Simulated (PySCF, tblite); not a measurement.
# GaF3: metal-cation adducts, part 3 of 4

tblite 0.8.0 and PySCF 2.14.0. Atoms count from 0. Earlier steps stand in the parts before.

### 21 Single point (LiGaF₃+): wB97X-D3(BJ)/def2-TZVP

Geometry: PBE0-D3(BJ)/def2-SVP.

The job: settings as JSON, then the geometry in Å.

```
{"job": {"kind": "sp", "xc": "wB97X", "basis": "def2-TZVP", "d3": "d3bj", "grid": 2}, "charge": 1, "multiplicity": 1}
F     -0.616553     1.599221     0.046103
Ga     0.037194    -0.088491    -0.013944
F      1.743386    -0.074722    -0.014222
F     -1.235105    -1.225281    -0.047227
Li    -1.272556     3.194812     0.122671
```

Output:

```text
coarse grid: 28400 points
cycle   1  E = -2231.7563842844  dE = -1.916e-01  |g| = 1.160e+00  |ddm| = 1.958e+00
cycle   2  E = -2231.6868610573  dE =  6.952e-02  |g| = 1.510e+00  |ddm| = 1.257e+00
cycle   3  E = -2231.9443250903  dE = -2.575e-01  |g| = 6.074e-02  |ddm| = 6.197e-01
cycle   4  E = -2231.9447748276  dE = -4.497e-04  |g| = 3.833e-02  |ddm| = 4.321e-02
cycle   5  E = -2231.9449829615  dE = -2.081e-04  |g| = 9.061e-03  |ddm| = 1.960e-02
cycle   6  E = -2231.9449999827  dE = -1.702e-05  |g| = 1.595e-03  |ddm| = 6.924e-03
cycle   7  E = -2231.9450007263  dE = -7.437e-07  |g| = 8.765e-04  |ddm| = 1.643e-03
final grid: 58952 points
cycle   8  E = -2231.9447629472  dE = -3.986e-07  |g| = 8.524e-04  |ddm| = 1.033e-03
cycle   9  E = -2231.9447629512  dE = -3.928e-09  |g| = 8.657e-04  |ddm| = 6.443e-04
cycle  10  E = -2231.9447630113  dE = -6.008e-08  |g| = 4.062e-05  |ddm| = 3.163e-04
cycle  11  E = -2231.9447630118  dE = -5.052e-10  |g| = 3.378e-05  |ddm| = 5.129e-05
converged SCF energy = -2231.9447630118
```

It took 4.8 s on 1 thread of Arm Neoverse V1, shared host; peak memory 0.57 GiB.

### 22 Metal-cation adducts: wB97X-D3(BJ)/def2-TZVP

This step combines the energies above: geometries from PBE0-D3(BJ)/def2-SVP, zero-point and thermal terms from PBE0-D3(BJ)/def2-SVP.

The job: settings as JSON, then the geometry in Å.

```
{"job": {"kind": "mc", "partners": ["Cu+", "K+", "Li+"], "geom": {"xc": "PBE0", "basis": "def2-SVP", "d3": "d3bj", "grid": 1}, "hess": 1, "level": {"xc": "wB97X", "basis": "def2-TZVP", "d3": "d3bj"}}, "charge": 0, "multiplicity": 1}
F     -0.698047     1.581184    -0.008779
Ga     0.007050     0.004186    -0.010283
F      1.724217    -0.186226    -0.003283
F     -1.012752    -1.389598    -0.023363
```

Output (the driver's rows laid out field by field):

```text
metal-cation adducts, wB97X-D3(BJ)/def2-TZVP // PBE0-D3(BJ)/def2-SVP

row 1
  formula                 CuF3Ga
  charge                  1
  multiplicity            1
  smiles                  [F][Ga]([F])[F].[Cu+]
  kept                    yes
  pieces                  1
  point_group             C2v
  partner                 Cu+
  start_atom              0
  bound_to                0 F 1.944
  nearest                 0 F 1.944
  parent_bonds_kept       yes
  electronic              117.87
  enthalpy                116.53
  free_energy             90.27
  partner_charge          0.907

row 2
  formula                 F3GaK
  charge                  1
  multiplicity            1
  smiles                  [F][Ga]([F])[F].[K+]
  kept                    yes
  pieces                  1
  point_group             C1
  partner                 K+
  start_atom              0
  bound_to                0 F 2.495
  nearest                 0 F 2.495
  parent_bonds_kept       yes
  electronic              57.19
  enthalpy                55.97
  free_energy             32.12

row 3
  formula                 F3GaLi
  charge                  1
  multiplicity            1
  smiles                  [F][Ga]([F])[F].[Li+]
  kept                    yes
  pieces                  1
  point_group             C2v
  partner                 Li+
  start_atom              0
  bound_to                0 F 1.727
  nearest                 0 F 1.727
  parent_bonds_kept       yes
  electronic              120.7
  enthalpy                118.25
  free_energy             91.75
  partner_charge          0.956
```

Run time: 5.8 min. Hardware: 1 thread of Arm Neoverse V1, shared host.

Some single points behind these values are not shown above.

Energy given off on binding (kJ/mol, gas phase, 298 K for the thermal columns):

```tsv
partner	nearest atom	electronic	enthalpy	free energy
Cu+	F0, 1.94 Å	117.9	116.5	90.3
K+	F0, 2.50 Å	57.2	56.0	32.1
Li+	F0, 1.73 Å	120.7	118.2	91.8
```

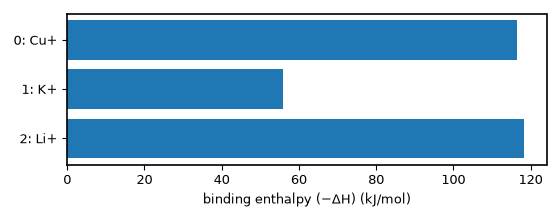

Energy given off on binding, as enthalpies.

### 23 Single point (GaF3): wB97X-D3(BJ)/ma-def2-SVP

Geometry: PBE0-D3(BJ)/def2-SVP.

The job: settings as JSON, then the geometry in Å.

```
{"job": {"kind": "sp", "xc": "wB97X", "basis": "ma-def2-SVP", "d3": "d3bj", "grid": 2}, "charge": 0, "multiplicity": 1}
F     -0.698047     1.581184    -0.008779
Ga     0.007050     0.004186    -0.010283
F      1.724217    -0.186226    -0.003283
F     -1.012752    -1.389598    -0.023363
```

Output:

```text
coarse grid: 23320 points
cycle   1  E = -2223.8553550977  dE = -4.791e-01  |g| = 9.432e-01  |ddm| = 2.444e+00
cycle   2  E = -2223.8137183099  dE =  4.164e-02  |g| = 1.169e+00  |ddm| = 1.667e+00
cycle   3  E = -2224.0059734690  dE = -1.923e-01  |g| = 3.660e-02  |ddm| = 8.050e-01
cycle   4  E = -2224.0062673508  dE = -2.939e-04  |g| = 9.211e-03  |ddm| = 4.300e-02
cycle   5  E = -2224.0063003835  dE = -3.303e-05  |g| = 5.510e-03  |ddm| = 1.602e-02
cycle   6  E = -2224.0063052051  dE = -4.822e-06  |g| = 1.007e-03  |ddm| = 4.363e-03
final grid: 48104 points
cycle   7  E = -2224.0063254448  dE = -4.057e-07  |g| = 7.821e-04  |ddm| = 1.533e-03
cycle   8  E = -2224.0063254893  dE = -4.450e-08  |g| = 7.444e-04  |ddm| = 1.044e-03
cycle   9  E = -2224.0063255425  dE = -5.321e-08  |g| = 6.825e-05  |ddm| = 3.478e-04
cycle  10  E = -2224.0063255452  dE = -2.716e-09  |g| = 5.446e-05  |ddm| = 1.794e-04
converged SCF energy = -2224.0063255452
```

Run time: 1.8 s. Hardware: 1 thread of Arm Neoverse V1, shared host.

### 24 Single point (GaCuF3+): wB97X-D3(BJ)/ma-def2-SVP

Geometry: PBE0-D3(BJ)/def2-SVP.

The job: settings as JSON, then the geometry in Å.

```
{"job": {"kind": "sp", "xc": "wB97X", "basis": "ma-def2-SVP", "d3": "d3bj", "grid": 2}, "charge": 1, "multiplicity": 1}
F     -0.601205     1.568892     0.056344
Ga     0.043530    -0.119916    -0.019597
F      1.750072    -0.117397    -0.024525
F     -1.227994    -1.258328    -0.058973
Cu    -1.322790     3.371480     0.143976
```

Output:

```text
coarse grid: 30760 points
cycle   1  E = -3863.7762515903  dE = -5.023e-01  |g| = 1.152e+00  |ddm| = 2.812e+00
cycle   2  E = -3863.6998287876  dE =  7.642e-02  |g| = 1.426e+00  |ddm| = 2.029e+00
cycle   3  E = -3863.9835137456  dE = -2.837e-01  |g| = 5.231e-02  |ddm| = 9.643e-01
cycle   4  E = -3863.9841314632  dE = -6.177e-04  |g| = 3.099e-02  |ddm| = 9.043e-02
cycle   5  E = -3863.9843136234  dE = -1.822e-04  |g| = 1.039e-02  |ddm| = 3.564e-02
cycle   6  E = -3863.9843471061  dE = -3.348e-05  |g| = 2.979e-03  |ddm| = 1.877e-02
cycle   7  E = -3863.9843515196  dE = -4.414e-06  |g| = 1.564e-03  |ddm| = 7.387e-03
final grid: 61144 points
cycle   8  E = -3863.9843006343  dE = -1.521e-06  |g| = 1.598e-03  |ddm| = 4.344e-03
cycle   9  E = -3863.9843011688  dE = -5.345e-07  |g| = 1.680e-03  |ddm| = 3.193e-03
cycle  10  E = -3863.9843016425  dE = -4.738e-07  |g| = 3.984e-04  |ddm| = 1.380e-03
cycle  11  E = -3863.9843018903  dE = -2.478e-07  |g| = 2.567e-04  |ddm| = 1.847e-03
cycle  12  E = -3863.9843020245  dE = -1.342e-07  |g| = 7.463e-05  |ddm| = 2.223e-03
cycle  13  E = -3863.9843020298  dE = -5.281e-09  |g| = 4.152e-05  |ddm| = 3.209e-04
converged SCF energy = -3863.9843020298
```

It took 5.4 s on 1 thread of Arm Neoverse V1, shared host; peak memory 0.55 GiB.

### 25 Single point (Cu+): wB97X-D3(BJ)/ma-def2-SVP

Geometry: atom.

The job: settings as JSON, then the geometry in Å.

```
{"job": {"kind": "sp", "xc": "wB97X", "basis": "ma-def2-SVP", "d3": "d3bj", "grid": 2}, "charge": 1, "multiplicity": 1}
Cu     0.000000     0.000000     0.000000
```

Output:

```text
coarse grid: 7440 points
cycle   1  E = -1639.8954349869  dE = -1.365e-01  |g| = 5.065e-01  |ddm| = 1.030e+00
cycle   2  E = -1639.8786173687  dE =  1.682e-02  |g| = 5.973e-01  |ddm| = 4.802e-01
cycle   3  E = -1639.9281854249  dE = -4.957e-02  |g| = 8.021e-03  |ddm| = 2.740e-01
cycle   4  E = -1639.9281941226  dE = -8.698e-06  |g| = 4.247e-04  |ddm| = 3.667e-03
final grid: 13040 points
cycle   5  E = -1639.9281885949  dE =  1.550e-08  |g| = 5.382e-04  |ddm| = 4.125e-04
cycle   6  E = -1639.9281885683  dE =  2.663e-08  |g| = 7.024e-04  |ddm| = 5.356e-04
cycle   7  E = -1639.9281886330  dE = -6.469e-08  |g| = 4.682e-07  |ddm| = 3.030e-04
cycle   8  E = -1639.9281886330  dE = -2.501e-12  |g| = 1.156e-09  |ddm| = 2.293e-07
converged SCF energy = -1639.9281886330
```

It took 0.22 s on 1 thread of Arm Neoverse V1, shared host.

### 26 Single point (KGaF3+): wB97X-D3(BJ)/ma-def2-SVP

Geometry: PBE0-D3(BJ)/def2-SVP.

The job: settings as JSON, then the geometry in Å.

```
{"job": {"kind": "sp", "xc": "wB97X", "basis": "ma-def2-SVP", "d3": "d3bj", "grid": 2}, "charge": 1, "multiplicity": 1}
F     -0.677322     1.593145     0.039358
Ga     0.023504    -0.040140    -0.009385
F      1.736692    -0.039127    -0.004823
F     -1.140855    -1.296327    -0.040461
K     -1.562463     3.921531     0.182343
```

Output:

```text
coarse grid: 30552 points
cycle   1  E = -2823.5480806225  dE = -3.483e-01  |g| = 9.439e-01  |ddm| = 2.688e+00
cycle   2  E = -2823.5116699909  dE =  3.641e-02  |g| = 1.157e+00  |ddm| = 1.680e+00
cycle   3  E = -2823.6990069671  dE = -1.873e-01  |g| = 4.458e-02  |ddm| = 8.036e-01
cycle   4  E = -2823.6993637010  dE = -3.567e-04  |g| = 2.136e-02  |ddm| = 5.003e-02
cycle   5  E = -2823.6994402029  dE = -7.650e-05  |g| = 1.017e-02  |ddm| = 2.028e-02
cycle   6  E = -2823.6994604878  dE = -2.028e-05  |g| = 1.470e-03  |ddm| = 8.543e-03
cycle   7  E = -2823.6994611009  dE = -6.131e-07  |g| = 7.813e-04  |ddm| = 2.144e-03
final grid: 60784 points
cycle   8  E = -2823.6994267475  dE = -4.151e-07  |g| = 7.971e-04  |ddm| = 1.518e-03
cycle   9  E = -2823.6994267559  dE = -8.476e-09  |g| = 7.874e-04  |ddm| = 8.387e-04
cycle  10  E = -2823.6994268295  dE = -7.354e-08  |g| = 6.588e-05  |ddm| = 3.880e-04
cycle  11  E = -2823.6994268304  dE = -9.386e-10  |g| = 3.928e-05  |ddm| = 7.652e-05
converged SCF energy = -2823.6994268304
```

Run time: 3.9 s. Hardware: 1 thread of Arm Neoverse V1, shared host; peak memory 0.53 GiB.

### 27 Single point (K+): wB97X-D3(BJ)/ma-def2-SVP

Geometry: atom.

The job: settings as JSON, then the geometry in Å.

```
{"job": {"kind": "sp", "xc": "wB97X", "basis": "ma-def2-SVP", "d3": "d3bj", "grid": 2}, "charge": 1, "multiplicity": 1}
K      0.000000     0.000000     0.000000
```

Output:

```text
coarse grid: 2416 points
cycle   1  E = -599.6768189618  dE =  8.630e-02  |g| = 2.303e-02  |ddm| = 1.137e+00
cycle   2  E = -599.6770998403  dE = -2.809e-04  |g| = 2.608e-03  |ddm| = 5.014e-02
cycle   3  E = -599.6771034586  dE = -3.618e-06  |g| = 1.066e-04  |ddm| = 5.733e-03
final grid: 12680 points
cycle   4  E = -599.6702136332  dE = -1.735e-08  |g| = 1.723e-05  |ddm| = 2.944e-04
cycle   5  E = -599.6702136333  dE = -1.560e-10  |g| = 2.301e-06  |ddm| = 3.288e-05
converged SCF energy = -599.6702136333
```

Wall time 0.1 s (1 thread of Arm Neoverse V1, shared host).

### 28 Single point (LiGaF₃+): wB97X-D3(BJ)/ma-def2-SVP

Geometry: PBE0-D3(BJ)/def2-SVP.

The job: settings as JSON, then the geometry in Å.

```
{"job": {"kind": "sp", "xc": "wB97X", "basis": "ma-def2-SVP", "d3": "d3bj", "grid": 2}, "charge": 1, "multiplicity": 1}
F     -0.616553     1.599221     0.046103
Ga     0.037194    -0.088491    -0.013944
F      1.743386    -0.074722    -0.014222
F     -1.235105    -1.225281    -0.047227
Li    -1.272556     3.194812     0.122671
```

Output:

```text
coarse grid: 28400 points
cycle   1  E = -2231.1868913008  dE = -2.599e-01  |g| = 9.392e-01  |ddm| = 2.578e+00
cycle   2  E = -2231.1555415070  dE =  3.135e-02  |g| = 1.141e+00  |ddm| = 1.713e+00
cycle   3  E = -2231.3364709463  dE = -1.809e-01  |g| = 5.500e-02  |ddm| = 8.133e-01
cycle   4  E = -2231.3369292000  dE = -4.583e-04  |g| = 3.009e-02  |ddm| = 5.386e-02
cycle   5  E = -2231.3370794745  dE = -1.503e-04  |g| = 8.904e-03  |ddm| = 2.391e-02
cycle   6  E = -2231.3370971604  dE = -1.769e-05  |g| = 1.478e-03  |ddm| = 8.687e-03
cycle   7  E = -2231.3370977299  dE = -5.695e-07  |g| = 7.743e-04  |ddm| = 2.048e-03
final grid: 58952 points
cycle   8  E = -2231.3370382675  dE = -9.834e-08  |g| = 6.840e-04  |ddm| = 9.364e-04
cycle   9  E = -2231.3370382758  dE = -8.209e-09  |g| = 6.648e-04  |ddm| = 7.527e-04
cycle  10  E = -2231.3370383216  dE = -4.586e-08  |g| = 4.720e-05  |ddm| = 3.219e-04
cycle  11  E = -2231.3370383222  dE = -6.003e-10  |g| = 2.678e-05  |ddm| = 6.828e-05
converged SCF energy = -2231.3370383222
```

It took 2.7 s on 1 thread of Arm Neoverse V1, shared host.

### 29 Single point (Li+): wB97X-D3(BJ)/ma-def2-SVP

Geometry: atom.

The job: settings as JSON, then the geometry in Å.

```
{"job": {"kind": "sp", "xc": "wB97X", "basis": "ma-def2-SVP", "d3": "d3bj", "grid": 2}, "charge": 1, "multiplicity": 1}
Li     0.000000     0.000000     0.000000
```

Output:

```text
coarse grid: 1080 points
cycle   1  E = -7.2859345323  dE =  1.520e-01  |g| = 9.876e-03  |ddm| = 8.294e-01
cycle   2  E = -7.2859566919  dE = -2.216e-05  |g| = 7.117e-04  |ddm| = 1.882e-02
cycle   3  E = -7.2859568106  dE = -1.186e-07  |g| = 1.266e-05  |ddm| = 1.144e-03
final grid: 10848 points
cycle   4  E = -7.2834762978  dE = -1.449e-07  |g| = 6.043e-05  |ddm| = 1.364e-03
cycle   5  E = -7.2834762986  dE = -8.579e-10  |g| = 4.934e-06  |ddm| = 8.070e-05
converged SCF energy = -7.2834762986
```

Wall time 0.06 s (1 thread of Arm Neoverse V1, shared host).

### 30 Metal-cation adducts: wB97X-D3(BJ)/ma-def2-SVP

This step combines the energies above: geometries from PBE0-D3(BJ)/def2-SVP, zero-point and thermal terms from PBE0-D3(BJ)/def2-SVP.

The job: settings as JSON, then the geometry in Å.

```
{"job": {"kind": "mc", "partners": ["Cu+", "K+", "Li+"], "geom": {"xc": "PBE0", "basis": "def2-SVP", "d3": "d3bj", "grid": 1}, "hess": 1, "level": {"xc": "wB97X", "basis": "ma-def2-SVP", "d3": "d3bj"}}, "charge": 0, "multiplicity": 1}
F     -0.698047     1.581184    -0.008779
Ga     0.007050     0.004186    -0.010283
F      1.724217    -0.186226    -0.003283
F     -1.012752    -1.389598    -0.023363
```

Output (the driver's rows laid out field by field):

```text
metal-cation adducts, wB97X-D3(BJ)/ma-def2-SVP // PBE0-D3(BJ)/def2-SVP

row 1
  formula                 CuF3Ga
  charge                  1
  multiplicity            1
  smiles                  [F][Ga]([F])[F].[Cu+]
  kept                    yes
  pieces                  1
  point_group             C2v
  partner                 Cu+
  start_atom              0
  bound_to                0 F 1.944
  nearest                 0 F 1.944
  parent_bonds_kept       yes
  electronic              130.72
  enthalpy                129.38
  free_energy             103.12
  partner_charge          0.91

row 2
  formula                 F3GaK
  charge                  1
  multiplicity            1
  smiles                  [F][Ga]([F])[F].[K+]
  kept                    yes
  pieces                  1
  point_group             C1
  partner                 K+
  start_atom              0
  bound_to                0 F 2.495
  nearest                 0 F 2.495
  parent_bonds_kept       yes
  electronic              60.09
  enthalpy                58.88
  free_energy             35.03

row 3
  formula                 F3GaLi
  charge                  1
  multiplicity            1
  smiles                  [F][Ga]([F])[F].[Li+]
  kept                    yes
  pieces                  1
  point_group             C2v
  partner                 Li+
  start_atom              0
  bound_to                0 F 1.727
  nearest                 0 F 1.727
  parent_bonds_kept       yes
  electronic              124.02
  enthalpy                121.57
  free_energy             95.07
  partner_charge          0.955
```

Run time: 14 s. Hardware: 1 thread of Arm Neoverse V1, shared host.

Energy given off on binding (kJ/mol, gas phase, 298 K for the thermal columns):

```tsv
partner	nearest atom	electronic	enthalpy	free energy
Cu+	F0, 1.94 Å	130.7	129.4	103.1
K+	F0, 2.50 Å	60.1	58.9	35.0
Li+	F0, 1.73 Å	124.0	121.6	95.1
```

### 31 Single point (GaF3): LC-wPBE/def2-TZVP

Geometry: PBE0-D3(BJ)/def2-SVP.

The job: settings as JSON, then the geometry in Å.

```
{"job": {"kind": "sp", "xc": "LC-wPBE", "basis": "def2-TZVP", "grid": 2}, "charge": 0, "multiplicity": 1}
F     -0.698047     1.581184    -0.008779
Ga     0.007050     0.004186    -0.010283
F      1.724217    -0.186226    -0.003283
F     -1.012752    -1.389598    -0.023363
```

Output:

```text
coarse grid: 23320 points
cycle   1  E = -2224.0219961800  dE = -4.142e-01  |g| = 1.253e+00  |ddm| = 1.886e+00
cycle   2  E = -2223.9280722884  dE =  9.392e-02  |g| = 1.660e+00  |ddm| = 1.289e+00
cycle   3  E = -2224.2297758917  dE = -3.017e-01  |g| = 4.484e-02  |ddm| = 6.536e-01
cycle   4  E = -2224.2301835596  dE = -4.077e-04  |g| = 1.271e-02  |ddm| = 3.794e-02
cycle   5  E = -2224.2302283604  dE = -4.480e-05  |g| = 7.889e-03  |ddm| = 1.512e-02
cycle   6  E = -2224.2302369756  dE = -8.615e-06  |g| = 1.498e-03  |ddm| = 4.285e-03
final grid: 48104 points
cycle   7  E = -2224.2301237744  dE = -9.670e-07  |g| = 1.442e-03  |ddm| = 1.911e-03
cycle   8  E = -2224.2301239516  dE = -1.772e-07  |g| = 1.459e-03  |ddm| = 1.173e-03
cycle   9  E = -2224.2301240533  dE = -1.016e-07  |g| = 9.273e-05  |ddm| = 5.398e-04
cycle  10  E = -2224.2301240588  dE = -5.583e-09  |g| = 5.747e-05  |ddm| = 1.822e-04
converged SCF energy = -2224.2301240588
```

It took 6.4 s on 1 thread of Arm Neoverse V1, shared host.

### 32 Single point (GaCuF₃+): LC-wPBE/def2-TZVP

Geometry: PBE0-D3(BJ)/def2-SVP.

The job: settings as JSON, then the geometry in Å.

```
{"job": {"kind": "sp", "xc": "LC-wPBE", "basis": "def2-TZVP", "grid": 2}, "charge": 1, "multiplicity": 1}
F     -0.601205     1.568892     0.056344
Ga     0.043530    -0.119916    -0.019597
F      1.750072    -0.117397    -0.024525
F     -1.227994    -1.258328    -0.058973
Cu    -1.322790     3.371480     0.143976
```

Output:

```text
coarse grid: 30760 points
cycle   1  E = -3863.6979812528  dE = -1.448e-01  |g| = 2.466e+00  |ddm| = 2.148e+00
cycle   2  E = -3862.9749831852  dE =  7.230e-01  |g| = 4.121e+00  |ddm| = 1.877e+00
cycle   3  E = -3864.2560737889  dE = -1.281e+00  |g| = 2.622e-01  |ddm| = 1.015e+00
cycle   4  E = -3864.2620722313  dE = -5.998e-03  |g| = 1.476e-01  |ddm| = 1.488e-01
cycle   5  E = -3864.2639528344  dE = -1.881e-03  |g| = 2.610e-02  |ddm| = 5.686e-02
cycle   6  E = -3864.2640790118  dE = -1.262e-04  |g| = 7.235e-03  |ddm| = 2.660e-02
cycle   7  E = -3864.2640900173  dE = -1.101e-05  |g| = 2.498e-03  |ddm| = 5.550e-03
cycle   8  E = -3864.2640936670  dE = -3.650e-06  |g| = 8.888e-04  |ddm| = 4.424e-03
final grid: 61144 points
cycle   9  E = -3864.2636989719  dE = -8.733e-07  |g| = 1.189e-03  |ddm| = 1.819e-03
cycle  10  E = -3864.2636990201  dE = -4.824e-08  |g| = 2.091e-03  |ddm| = 1.333e-03
cycle  11  E = -3864.2636993798  dE = -3.597e-07  |g| = 3.007e-04  |ddm| = 5.200e-04
cycle  12  E = -3864.2636994518  dE = -7.191e-08  |g| = 2.532e-04  |ddm| = 4.745e-04
cycle  13  E = -3864.2636995625  dE = -1.108e-07  |g| = 7.834e-05  |ddm| = 1.281e-03
cycle  14  E = -3864.2636995704  dE = -7.903e-09  |g| = 4.445e-05  |ddm| = 3.279e-04
converged SCF energy = -3864.2636995704
```

Run time: 19 s. Hardware: 1 thread of Arm Neoverse V1, shared host; peak memory 0.63 GiB.

### 33 Single point (Cu+): LC-wPBE/def2-TZVP

Geometry: atom.

The job: settings as JSON, then the geometry in Å.

```
{"job": {"kind": "sp", "xc": "LC-wPBE", "basis": "def2-TZVP", "grid": 2}, "charge": 1, "multiplicity": 1}
Cu     0.000000     0.000000     0.000000
```

Output:

```text
coarse grid: 7440 points
cycle   1  E = -1639.6916348259  dE =  1.232e-01  |g| = 1.958e+00  |ddm| = 9.930e-01
cycle   2  E = -1639.1925905500  dE =  4.990e-01  |g| = 3.416e+00  |ddm| = 1.149e+00
cycle   3  E = -1639.9870371944  dE = -7.944e-01  |g| = 2.257e-01  |ddm| = 7.069e-01
cycle   4  E = -1639.9910763568  dE = -4.039e-03  |g| = 6.084e-03  |ddm| = 6.098e-02
cycle   5  E = -1639.9910939450  dE = -1.759e-05  |g| = 6.966e-04  |ddm| = 9.715e-03
cycle   6  E = -1639.9910942975  dE = -3.526e-07  |g| = 1.757e-04  |ddm| = 1.523e-03
final grid: 13040 points
cycle   7  E = -1639.9910272437  dE =  5.076e-09  |g| = 3.490e-04  |ddm| = 1.392e-04
cycle   8  E = -1639.9910272217  dE =  2.198e-08  |g| = 6.703e-04  |ddm| = 2.134e-04
cycle   9  E = -1639.9910272520  dE = -3.024e-08  |g| = 1.497e-06  |ddm| = 1.406e-04
cycle  10  E = -1639.9910272520  dE = -2.046e-12  |g| = 2.332e-07  |ddm| = 2.074e-06
converged SCF energy = -1639.9910272520
```

It took 0.42 s on 1 thread of Arm Neoverse V1, shared host.

### 34 Single point (KGaF3+): LC-wPBE/def2-TZVP

Geometry: PBE0-D3(BJ)/def2-SVP.

The job: settings as JSON, then the geometry in Å.

```
{"job": {"kind": "sp", "xc": "LC-wPBE", "basis": "def2-TZVP", "grid": 2}, "charge": 1, "multiplicity": 1}
F     -0.677322     1.593145     0.039358
Ga     0.023504    -0.040140    -0.009385
F      1.736692    -0.039127    -0.004823
F     -1.140855    -1.296327    -0.040461
K     -1.562463     3.921531     0.182343
```

Output:

```text
coarse grid: 30552 points
cycle   1  E = -2823.6460791109  dE = -2.819e-01  |g| = 1.254e+00  |ddm| = 2.045e+00
cycle   2  E = -2823.5579784666  dE =  8.810e-02  |g| = 1.650e+00  |ddm| = 1.313e+00
cycle   3  E = -2823.8537337853  dE = -2.958e-01  |g| = 5.243e-02  |ddm| = 6.616e-01
cycle   4  E = -2823.8541802185  dE = -4.464e-04  |g| = 2.802e-02  |ddm| = 4.341e-02
cycle   5  E = -2823.8542915894  dE = -1.114e-04  |g| = 1.222e-02  |ddm| = 1.789e-02
cycle   6  E = -2823.8543175768  dE = -2.599e-05  |g| = 1.939e-03  |ddm| = 7.790e-03
cycle   7  E = -2823.8543186689  dE = -1.092e-06  |g| = 1.057e-03  |ddm| = 1.962e-03
final grid: 60784 points
cycle   8  E = -2823.8540738263  dE = -4.779e-06  |g| = 1.467e-03  |ddm| = 2.379e-03
cycle   9  E = -2823.8540739543  dE = -1.280e-07  |g| = 1.491e-03  |ddm| = 1.031e-03
cycle  10  E = -2823.8540740609  dE = -1.066e-07  |g| = 1.017e-04  |ddm| = 5.411e-04
cycle  11  E = -2823.8540740625  dE = -1.603e-09  |g| = 7.673e-05  |ddm| = 8.008e-05
converged SCF energy = -2823.8540740625
```

Wall time 12 s (1 thread of Arm Neoverse V1, shared host); peak memory 0.57 GiB.

(Part 3 of 4 ends here.)
